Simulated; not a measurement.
**Bands, cutoff and cost in G0W0 for MoS2/WS2 (heterobilayer)**

Wanted: a G0W0 gap for MoS2/WS2 (heterobilayer) that is converged in bands and cutoff, or an estimate of the limit.

Program: an electronic-structure code. Level of theory: G0W0 on PBEsol, plane waves, PAW. Results are calculated unless marked as measured.

### Step 1. Starting point

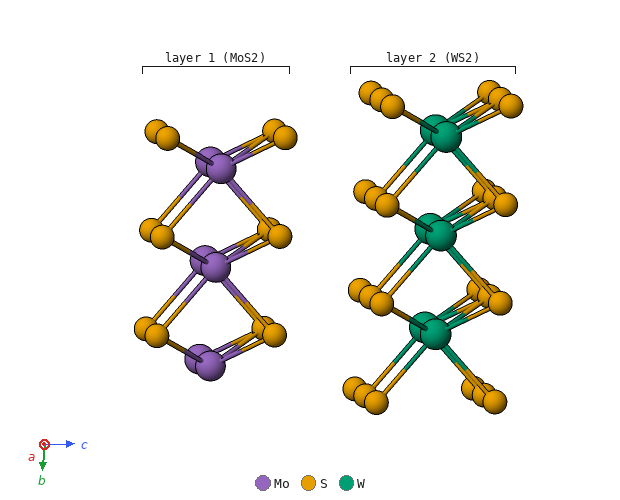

The starting structure, seen from the side, with the c axis across the page (molybdenum purple, sulfur orange, tungsten teal). 2×3×1 cells are drawn. Bonds to atoms that aren't drawn are left out. Some periodic images of atoms are drawn too.

The cell holds 6 atoms: 1 Mo, 4 S and 1 W. Its edges and angles: a = 3.119 Å, b = 3.119 Å, c = 41.100 Å, α = 90.0°, β = 90.0°, γ = 120.0°. Regions: layer 1 (MoS2), 3 atoms (1 Mo and 2 S); layer 2 (WS2), 3 atoms (1 W and 2 S). Vacuum lies along c.

The structure was relaxed with PBEsol-D3(BJ). The runs that relaxed it are not among those shown. Spin-orbit coupling is left out unless a step names it. The default PAW set here is soft_1. Its files were made with PBE; for other functionals the partial waves and projectors stay those of PBE. The Coulomb interaction is cut off across the vacuum.

### Step 2. 278 empty bands, screening to 50 eV

Now the one-shot GW correction: screening in the RPA, then the self-energy of the levels asked for.

The input, input.yaml:

```yaml
crystal:
  lattice:
    - [3.1191152314, 0.0, 0.0]
    - [-1.5595576157, 2.7012330277, 0.0]
    - [0.0, 0.0, 41.1]
  atoms:
    - { symbol: Mo, position: [0.3333333333, 0.6666666667, 0.4289241179] }
    - { symbol: S, position: [0.6666666667, 0.3333333333, 0.4668383711] }
    - { symbol: S, position: [0.6666666667, 0.3333333333, 0.3908891087] }
    - { symbol: W, position: [0.6666666667, 0.3333333333, 0.5708371554] }
    - { symbol: S, position: [0.0, 0.0, 0.6091108913] }
    - { symbol: S, position: [0.0, 0.0, 0.5325929808] }
  periodic: [true, true, false]
kpoints:
  mp_grid: { grid: [9, 9, 1] }
hamiltonian:
  xc: pbesol
  pseudopotentials: { kind: paw, paw: { folder: "./paw" } }
scf:
  occupations: { method: fixed }
gw:
  n_empty_bands: 278
  ecut_chi: 50
  qp_bands: [v2, c2]
  qp_kpoints: band_edges
  screening: { model: contour_deformation }
```

Command:

```
> dft run input.yaml --threads 3 --pin off --max-ram 92160MiB --backend cuda --events-out ev --progress --plain --runs-dir out --devices 1 --max-vram 13GiB
```

Numbers of over 12 decimals in the logs are rounded to 6 here.

The log of the run:

```text
Warning: <dir> the record states the generating functional pbe (its physics header spells it `PBE`), which answers neither for hamiltonian.xc's functional nor for the pbesol family's — results may be inconsistent (PPs are generated against a specific XC)
Warning: <dir> the record states the generating functional pbe (its physics header spells it `PBE`), which answers neither for hamiltonian.xc's functional nor for the pbesol family's — results may be inconsistent (PPs are generated against a specific XC)
Warning: <dir> the record states the generating functional pbe (its physics header spells it `PBE`), which answers neither for hamiltonian.xc's functional nor for the pbesol family's — results may be inconsistent (PPs are generated against a specific XC)
GPUs: using 1 of 1 available (devices: 1).
Engine: dft, x86_64-unknown-linux-gnu
Pseudopotentials: kind: paw
Pseudopotential: Mo, paw, valence charge 14, recommended cutoff 420 eV (normal), <dir>
Pseudopotential: S, paw, valence charge 6, recommended cutoff 420 eV (normal), <dir>
Pseudopotential: W, paw, valence charge 14, recommended cutoff 420 eV (normal), <dir>
Functional definition: PBEsol
  exchange = pbesol_x
  correlation = pbesol_c
device memory: the entry about to start is reckoned to put 2.4 GiB on a device that reports 47.6 GiB free (of which the cap on the GPU budget leaves the run 13.0 GiB)
GPU FFT provider: cuFFT
GPU libraries: cuBLAS 13.8.2, cuFFT 12.4.0, cuSOLVER 12.3.4
Crystal: 6 atoms, lattice volume = 346.286 Å³
Basis set: ecut = 420 eV, 6713 PW (Γ)
Bands: 32, of which v1, the nominal top of the filled ones, is band 26 counted from 1 (25 counted from 0)
Symmetry: 6 space group operations
Space group: P3m1 (ITA 156), of the structure as read, at distance tolerance 7.0e-5 Å
k-points: 12 of 81 (time reversal used)
Non-local potential: Mo, projectors of the file, l = 0: 3, l = 1: 2, l = 2: 2, l = 3: 1
Non-local potential: S, projectors of the file, l = 0: 2, l = 1: 2, l = 2: 1
Non-local potential: W, projectors of the file, l = 0: 3, l = 1: 2, l = 2: 2, l = 3: 1
PAW form: soft (Blöchl's): semilocal exchange-correlation on the pseudo side does not see the compensation charge
PAW frozen core: Mo, regenerated for the run's functional, and the local potential with it (the file was generated under x = pbe(κ = 0.804, μ = 0.219515), c = pbe(β = 0.066725))
PAW frozen core: S, regenerated for the run's functional, and the local potential with it (the file was generated under x = pbe(κ = 0.804, μ = 0.219515), c = pbe(β = 0.066725))
PAW frozen core: W, regenerated for the run's functional, and the local potential with it (the file was generated under x = pbe(κ = 0.804, μ = 0.219515), c = pbe(β = 0.066725))
PAW one-centre angular grid: Mo, 590 points (default); XC on 64 Gauss nodes
PAW one-centre angular grid: S, 110 points (default); XC on 64 Gauss nodes
PAW one-centre angular grid: W, 590 points (default); XC on 64 Gauss nodes
Initial wavefunctions: pseudopotential atomic-orbital guess
GPU buffer pool allocated for 165888 grid points (all kernels)
GPU transforms: local potential and band sums: pruned to the plane-wave sphere, on 24×24×288
Functional: x = pbesol(κ = 0.804, μ = 0.123457), c = pbesol(β = 0.046)
SCF iter   1: F=—  HF=-18702.006096 eV  |F-HF|=—  |Δ(HF+E_count)|=         —  Δρ=3.76e-2  dr2=6.75e0  ethr=3.10e-3  ⟨swp⟩=8.2  Hψ=2504  notcnv=0  defer=40
preconditioner: auto → Resta (q_TF=auto, 1.989 Å⁻¹)  ε∞=2.8  [insulator: Δε(μ)=0.963 eV  Ē_g=8.821 eV  n_scr=26 (ndim 8)  ℏωp=12.0 eV  f_vac=0.689  ε∞_Penn≈2.8  vacuum switching on, ρ_ref=5.6e-3 e/Å³]
SCF iter   2: F=—  HF=-18700.819508 eV  |F-HF|=—  |Δ(HF+E_count)|=    1.19e0  Δρ=2.07e-2  dr2=4.20e0  ethr=3.10e-3  ⟨swp⟩=5.5  Hψ=1134  notcnv=0  defer=47
SCF iter   3: F=—  HF=-18700.293871 eV  |F-HF|=—  |Δ(HF+E_count)|=   5.26e-1  Δρ=1.06e-2  dr2=3.75e-1  ethr=3.10e-3  ⟨swp⟩=4.2  Hψ=983  notcnv=0  defer=29
SCF iter   4: F=—  HF=-18700.220564 eV  |F-HF|=—  |Δ(HF+E_count)|=   7.33e-2  Δρ=3.29e-3  dr2=8.45e-2  ethr=7.22e-4  ⟨swp⟩=3.2  Hψ=857  notcnv=0  defer=48
SCF iter   5: F=—  HF=-18700.217306 eV  |F-HF|=—  |Δ(HF+E_count)|=   3.26e-3  Δρ=1.52e-3  dr2=3.85e-2  ethr=1.62e-4  ⟨swp⟩=4.8  Hψ=855  notcnv=0  defer=48
SCF iter   6: F=—  HF=-18700.215075 eV  |F-HF|=—  |Δ(HF+E_count)|=   2.23e-3  Δρ=8.18e-4  dr2=6.69e-3  ethr=7.40e-5  ⟨swp⟩=2.4  Hψ=600  notcnv=0  defer=48
SCF iter   7: F=—  HF=-18700.214749 eV  |F-HF|=—  |Δ(HF+E_count)|=   3.26e-4  Δρ=2.74e-4  dr2=6.95e-4  ethr=1.29e-5  ⟨swp⟩=3.7  Hψ=777  notcnv=0  defer=48
SCF iter   8: F=—  HF=-18700.214832 eV  |F-HF|=—  |Δ(HF+E_count)|=   8.37e-5  Δρ=1.39e-4  dr2=2.17e-4  ethr=1.34e-6  ⟨swp⟩=2.9  Hψ=743  notcnv=0  defer=48
SCF iter   9: F=—  HF=-18700.214833 eV  |F-HF|=—  |Δ(HF+E_count)|=   8.13e-7  Δρ=7.04e-5  dr2=3.22e-5  ethr=4.17e-7  ⟨swp⟩=3.0  Hψ=680  notcnv=0  defer=48
SCF iter  10: F=—  HF=-18700.214843 eV  |F-HF|=—  |Δ(HF+E_count)|=   1.00e-5  Δρ=2.77e-5  dr2=6.42e-6  ethr=6.20e-8  ⟨swp⟩=3.0  Hψ=744  notcnv=0  defer=47
SCF iter  11: F=—  HF=-18700.214846 eV  |F-HF|=—  |Δ(HF+E_count)|=   2.59e-6  Δρ=1.65e-5  dr2=2.55e-6  ethr=1.24e-8  ⟨swp⟩=3.3  Hψ=756  notcnv=0  defer=47
[...]
device memory: the entry about to start is reckoned to put 5.9 GiB on a device that reports 51.4 GiB free (of which the cap on the GPU budget leaves the run 13.0 GiB)
NSCF: frozen V_eff on 12 k-points
G₀W₀ screening: q 1/12
[... further progress lines ...]
device memory: the entry about to start is reckoned to put 1.2 GiB on a device that reports 42.2 GiB free (of which the cap on the GPU budget leaves the run 13.0 GiB)
NSCF: frozen V_eff on 1 k-points
SCF converged after 13 iterations
Free energy (F): -18700.214846 eV
Harris-Foulkes:  -18700.214846 eV  (|F-HF|=1.03e-8)
Internal energy: -18700.214846 eV  (E = F + TS)
E sigma→0 (E₀):  -18700.214846 eV
Fermi energy:    -5.174678 eV
--- Per-component energies (eV) ---
  E_band       = -1200.922544
  E_kinetic    = 1273.137616
  E_local      = -196194.954610  (includes V_loc(G=0)·N_el)
  E_nonlocal   = 266.209030
  E_hartree    = 97301.543196
  E_xc         = -796.195926
  E_vxc        = -784.693051  (∫ρ·V_xc dr)
  E_paw        = -13974.558501  (= ΣΔE_a)
  E_vpaw       = -363.672936  (= ΣTr[D̂ρ^β])
  E_aug_tail   = 0.000195  (compensation charges beyond the density's cutoff)
  E_ewald      = 93423.925199
  E_core_change = 0.678955  (= ΣΔE_core)
  E_smearing   = -0.000000  (= −TS)
  E_closure    = 0.000000  (closes the sum)
  Σ components = -18700.214846   (vs F -18700.214846, Δ=0.00e0)
--- Band table (eV; the first three rows and the last of 12) ---
  k-point 0: bands = [... 22 lower, -7.3006, -7.2282, -6.2349, -5.1747, -2.9839, -2.9839, -2.7534, -2.7534, ... 2 higher]
  k-point 1: bands = [... 22 lower, -7.2533, -6.7840, -6.2610, -5.5382, -3.1722, -3.1302, -2.9760, -2.9690, ... 2 higher]
  k-point 2: bands = [... 22 lower, -7.5387, -6.9660, -6.6254, -6.4332, -3.7617, -3.3519, -3.3042, -3.0556, ... 2 higher]
  k-point 11: bands = [... 22 lower, -8.3165, -8.0386, -5.8548, -5.8068, -3.9932, -3.7443, -2.9006, -2.6427, ... 2 higher]
--- G₀W₀: contour deformation, 7 samples at zero and on the imaginary axis and 2 off it, 81 q-points, 278 empty bands' worth ---
  eigenvalues of the whole cell's RPA ε∞ on this k-mesh (on a slab, of 1 + 4πα/V) = 1.2455, 5.0575, 5.0575; static W/v taken at q = 0 is 0.372934
  bands read: the sum over 304 bands ends inside a degenerate multiplet in 1 slot, whose members it reads at an even weight; the widest, k=0: bands 304 to 305 (counted from 1) at 1/2 each
  gw.qp_kpoints: band_edges: 10 of 12 stored k-points solved, in 1 pass; an edge of the gap read off the rows below is read off those points alone
    valence top: of the k-points left out ik 8 came nearest to being solved in a further pass, in band 25 (counted from 1, as in the quasiparticle table): it holds the edge there only if its correction is more favourable than any solved in that band by at least 1.094 eV; those differ by 0.284 eV
    conduction bottom: of the k-points left out ik 8 came nearest to being solved in a further pass, in band 27 (counted from 1, as in the quasiparticle table): it holds the edge there only if its correction is more favourable than any solved in that band by at least 0.544 eV; those differ by 0.221 eV
    ik  band        ε_KS         Σx   Σc(E_QP)       V_xc       Z   E_QP_lin       E_QP  E_QP is
     0    25     -6.2349   -18.4512     1.2785   -17.3228  0.7426    -6.0852    -6.0848  root
     0    26     -5.1747   -19.2955     0.9367   -18.6166  0.7525    -4.9177    -4.9169  root
     0    27     -2.9839   -13.7205    -3.7481   -18.3947  0.7436    -2.0359    -2.0578  root
     0    28     -2.9839   -13.7205    -3.7481   -18.3947  0.7436    -2.0359    -2.0578  root
     1    25     -6.2610   -18.7148     1.3226   -17.5557  0.7424    -6.0980    -6.0975  root
     1    26     -5.5382   -19.2802     1.1181   -18.4007  0.7507    -5.3004    -5.2996  root
     1    27     -3.1722   -13.5065    -3.7002   -18.0701  0.7394    -2.2880    -2.3088  root
     1    28     -3.1302   -13.7731    -3.8116   -18.5039  0.7458    -2.1893    -2.2110  root
     2    25     -6.6254   -19.0632     1.4964   -17.7248  0.7419    -6.4680    -6.4674  root
     2    26     -6.4332   -19.2505     1.4561   -18.0220  0.7401    -6.2066    -6.2057  root
     2    27     -3.7617   -13.3705    -3.5444   -17.7294  0.7503    -2.9323    -2.9472  root
     2    28     -3.3519   -14.3743    -3.6257   -18.9025  0.7377    -2.4278    -2.4494  root
     3    25     -7.1127   -19.6258     2.2279   -17.5159  0.7372    -6.9950    -6.9947  root
     3    26     -6.8847   -18.9555     1.6345   -17.5259  0.7340    -6.6807    -6.6798  root
     3    27     -3.5481   -14.0992    -3.8512   -18.8440  0.7423    -2.6340    -2.6545  root
     3    28     -3.5163   -15.3943    -3.8604   -20.2613  0.7336    -2.4822    -2.5097  root
     5    25     -6.4397   -19.1429     1.4518   -17.8711  0.7407    -6.2602    -6.2598  root
     5    26     -6.1647   -19.3099     1.4014   -18.1237  0.7453    -5.9503    -5.9496  root
     5    27     -3.7198   -13.3253    -3.4598   -17.5848  0.7511    -2.9063    -2.9201  root
     5    28     -3.4432   -13.6993    -3.6227   -18.1975  0.7448    -2.5488    -2.5677  root
     6    25     -6.7674   -19.4831     1.6459   -17.9904  0.7427    -6.6147    -6.6142  root
     6    26     -6.7189   -19.7241     1.5946   -18.3969  0.7326    -6.4532    -6.4515  root
     6    27     -3.9885   -13.5509    -3.4388   -17.8059  0.7531    -3.1586    -3.1723  root
     6    28     -3.6091   -14.0612    -3.6650   -18.6175  0.7470    -2.6992    -2.7178  root
[...]
10    25     -6.2055   -18.8310     1.0900   -17.9256  0.7524    -6.0213    -6.0208  root
    10    26     -6.1479   -19.2183     1.0425   -18.4909  0.7416    -5.8342    -5.8327  root
    10    27     -3.6686   -15.8378    -3.6803   -20.5130  0.7355    -2.6480    -2.6736  root
    10    28     -3.2802   -15.5194    -3.6442   -20.0544  0.7502    -2.3704    -2.3894  root
    11    25     -5.8548   -19.2862     0.7223   -18.9477  0.7415    -5.4730    -5.4710  root
    11    26     -5.8068   -18.8160     0.7767   -18.2411  0.7570    -5.6054    -5.6049  root
    11    27     -3.9932   -16.1803    -3.4690   -20.6700  0.7391    -2.9483    -2.9724  root
    11    28     -3.7443   -15.8435    -3.3762   -20.1229  0.7584    -2.8250    -2.8410  root
```

The job ended after 62 s (1 × NVIDIA H100 80GB HBM3 (shared by 6 runs) with 3 threads of AMD EPYC 7R13 (Zen 3), shared host; peak memory 1.8 GiB).

Reading the cycles: dr2 is the Hartree energy of the density residual (eV), the measure of convergence; HF is the Harris–Foulkes estimate of the energy, which meets the free energy F at convergence.

This step gave:

| Quantity | Value |
| --- | --- |
| bands summed | 304 |
| plane waves in the screening matrix | 269 |
| q-points in the mesh | 81 |
| G0W0 gap on the mesh | 1.745 eV |
| k of the valence top | 0, 0, 0 |
| k of the conduction bottom | 0.1111, 0.2222, 0 |
| starting gap on the mesh | 1.181 eV |
| Z at the valence top | 0.7525 |
| Z at the conduction bottom | 0.7531 |
| least direct G0W0 gap on the computed points | 2.499 eV |

The gap on the mesh goes from 1.18 eV to 1.74 eV, a correction of +0.56 eV. Between the two edge states, bare exchange in place of the xc potential would open the gap by 4.93 eV, and correlation takes back 4.38 eV.

### Step 3. 671 empty bands, screening to 90 eV

Another rung: the empty bands reach about as high as the screening cutoff, so the two stay in balance.

input.yaml, as its differences from that of step 2:

```diff
@@ -20,5 +20,6 @@
   occupations: { method: fixed }
+  convergence: { dr2_threshold: 1.0e-10 }
 gw:
-  n_empty_bands: 278
-  ecut_chi: 50
+  n_empty_bands: 671
+  ecut_chi: 90.0
   qp_bands: [v2, c2]
```

The log of the run:

```text
[...]
GPUs: using 1 of 1 available (devices: 1).
[...]
GPU FFT provider: cuFFT
GPU libraries: cuBLAS 13.8.2, cuFFT 12.4.0, cuSOLVER 12.3.4
Crystal: 6 atoms, lattice volume = 346.286 Å³
Basis set: ecut = 420 eV, 6713 PW (Γ)
Bands: 32, of which v1, the nominal top of the filled ones, is band 26 counted from 1 (25 counted from 0)
[... 1 set-up line as in the run before ...]
[...]
k-points: 12 of 81 (time reversal used)
[...]
GPU buffer pool allocated for 165888 grid points (all kernels)
[...]
SCF iter   1: F=—  HF=-18702.006096 eV  |F-HF|=—  |Δ(HF+E_count)|=         —  Δρ=3.76e-2  dr2=6.75e0  ethr=3.10e-3  ⟨swp⟩=8.2  Hψ=2504  notcnv=0  defer=40
[...]
SCF iter  17: F=-18700.214846 eV  HF=-18700.214846 eV  |F-HF|=2.87e-10  |Δ(HF+E_count)|=  1.35e-10  Δρ=3.65e-8  dr2=2.78e-11  ethr=1.00e-12  ⟨swp⟩=2.4  Hψ=949  notcnv=0
SCF 1 converged in 17 iterations: F = -18700.214846 eV  dr2 = 2.78e-11
[...]
NSCF: frozen V_eff on 12 k-points, pencils in batches of 32, up to order 128
[...]
NSCF: frozen V_eff on 12 k-points
G₀W₀ screening: q 1/12
[... further progress lines ...]
[...]
SCF converged after 17 iterations
Free energy (F): -18700.214846 eV
[...]
Internal energy: -18700.214846 eV  (E = F + TS)
E sigma→0 (E₀):  -18700.214846 eV
Fermi energy:    -5.174343 eV
[...]
--- Band table (eV; the first three rows and the last of 12) ---
  k-point 0: bands = [... 22 lower, -7.3003, -7.2278, -6.2346, -5.1743, -2.9836, -2.9836, -2.7531, -2.7531, ... 2 higher]
  k-point 1: bands = [... 22 lower, -7.2529, -6.7837, -6.2607, -5.5379, -3.1719, -3.1299, -2.9757, -2.9687, ... 2 higher]
  k-point 2: bands = [... 22 lower, -7.5384, -6.9657, -6.6251, -6.4329, -3.7614, -3.3516, -3.3039, -3.0553, ... 2 higher]
  k-point 11: bands = [... 22 lower, -8.3162, -8.0383, -5.8545, -5.8064, -3.9930, -3.7439, -2.9003, -2.6424, ... 2 higher]
[...]
0    25     -6.2346   -18.4512     1.0125   -17.3228  0.7368    -6.3507    -6.3505  root
     0    26     -5.1743   -19.2955     0.6061   -18.6166  0.7454    -5.2472    -5.2471  root
     0    27     -2.9836   -13.7205    -4.0599   -18.3947  0.7370    -2.3606    -2.3694  root
     0    28     -2.9836   -13.7205    -4.0599   -18.3947  0.7370    -2.3606    -2.3694  root
     1    25     -6.2607   -18.7148     1.0490   -17.5557  0.7365    -6.3710    -6.3707  root
     1    26     -5.5379   -19.2802     0.7960   -18.4007  0.7438    -5.6215    -5.6214  root
     1    27     -3.1719   -13.5065    -3.9977   -18.0703  0.7327    -2.5979    -2.6059  root
     1    28     -3.1299   -13.7732    -4.1123   -18.5038  0.7394    -2.5026    -2.5116  root
[...]
11    25     -5.8545   -19.2863     0.4279   -18.9477  0.7356    -5.7653    -5.7651  root
    11    26     -5.8064   -18.8159     0.4875   -18.2411  0.7515    -5.8938    -5.8937  root
    11    27     -3.9930   -16.1803    -3.7769   -20.6701  0.7320    -3.2698    -3.2802  root
    11    28     -3.7439   -15.8434    -3.6895   -20.1229  0.7518    -3.1477    -3.1540  root
```

Wall time 2.4 min (1 × NVIDIA H100 80GB HBM3 (shared by 6 runs) with 3 threads); peak memory 3.2 GiB; 2.5 min of CPU time.

Numbers from this step:

```yaml
bands_summed: 697
plane_waves_in_the_screening_matrix: 717
q_points_in_the_mesh: 81
g0w0_gap_on_the_mesh: 1.806 eV
k_of_the_valence_top: 0, 0, 0
k_of_the_conduction_bottom: 0.1111, 0.2222, 0
starting_gap_on_the_mesh: 1.181 eV
z_at_the_valence_top: 0.7454
z_at_the_conduction_bottom: 0.7471
least_direct_g0w0_gap_on_the_computed_points: 2.485 eV
```

Against the run with 9×9×1 mesh, 278 empty bands, screening to 50 eV, the gap moves by +0.06 eV.

### Step 4. The runs together

Times are wall times on 1 × NVIDIA H100 80GB HBM3 (shared by 6 runs) with 3 threads of AMD EPYC 7R13 (Zen 3), shared host. The host was busy with other work, so they are no guide to cost.

```csv
mesh,files,frequency,bands summed,cutoff (eV),start (eV),G0W0 (eV),time,host memory (GiB)
9×9×1,default PAW,contour deformation,304,50,1.181,1.745,62 s,1.8
9×9×1,default PAW,contour deformation,697,90,1.181,1.806,2.4 min,3.2
```

The parts of the quasiparticle energy at the two band edges (eV; QP = start + Σx + Σc − Vxc):

```csv
run,edge,start,Σx,Σc,Vxc,Z,QP
304 bands,valence top,-5.17,-19.30,0.94,-18.62,0.75,-4.92
304 bands,conduction bottom,-3.99,-13.55,-3.44,-17.81,0.75,-3.17
697 bands,valence top,-5.17,-19.30,0.61,-18.62,0.75,-5.25
697 bands,conduction bottom,-3.99,-13.55,-3.71,-17.81,0.75,-3.44
```

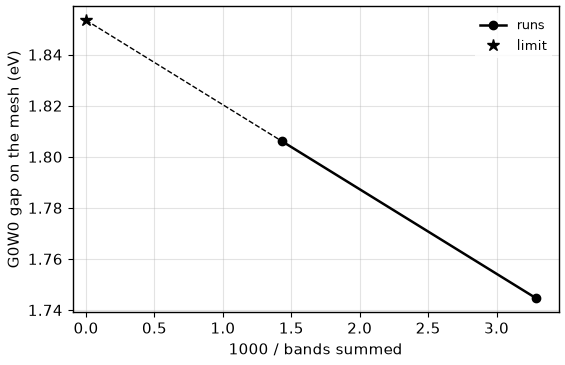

The gap against one over the number of bands; the dashed line carries the two highest rungs to the limit.

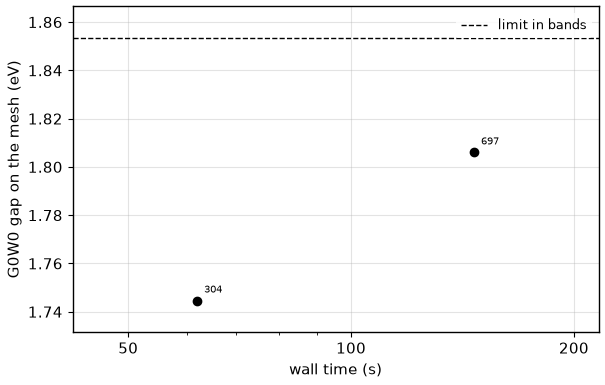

Result against wall time.

### Step 5. Results

| Item | Value |
| --- | --- |
| 304 bands, 50 eV | 1.745 eV |
| 697 bands, 90 eV | 1.806 eV |
| estimated limit in bands and cutoff | 1.85 eV |
| mesh and start | 9×9×1, PBEsol |

What this shows: A line in one over the bands through the two rungs gives 1.85 eV, +0.05 eV from the top rung; with two points alone it is an unchecked estimate. The rungs stand 0.11 eV (304 bands) and 0.05 eV (697 bands) from it. From 304 to 697 bands the gap moves by +0.06 eV while the time grows 2.4-fold. Σc changes by −0.33 eV at the valence top and −0.27 eV at the conduction bottom, so the levels themselves move more than the gap between them. The 9×9×1 mesh misses a band edge: over a band path and its finer mesh (run apart) the PBEsol gap is 1.11 eV, so the G0W0 gap over the zone may lie about 0.07 eV below its value on the mesh. The mesh in the plane is coarse for a sheet; gap and any exciton binding can still move on denser ones. The many-body steps are scalar-relativistic: spin-orbit coupling is not in them.

[Paths, hosts, dates, memory and timing lines, banners, echoed tables and standing remarks are left out of the program output.]

[Logs are printed without paths, hosts, clocks, repeated set-up lines and the standing remarks that a program may print on its own settings, such as how far it seeks lower states.]

[Runs of the session that timed out or met a known fault of the program may be left out.]

[Cells called generated may have been cut or substituted from an entry of the Crystallography Open Database or the Materials Project.]

[Hosts, paths, dates, database ids (printed as entryN), source tags and the programs' standing remarks are cut or masked in the printed files.]
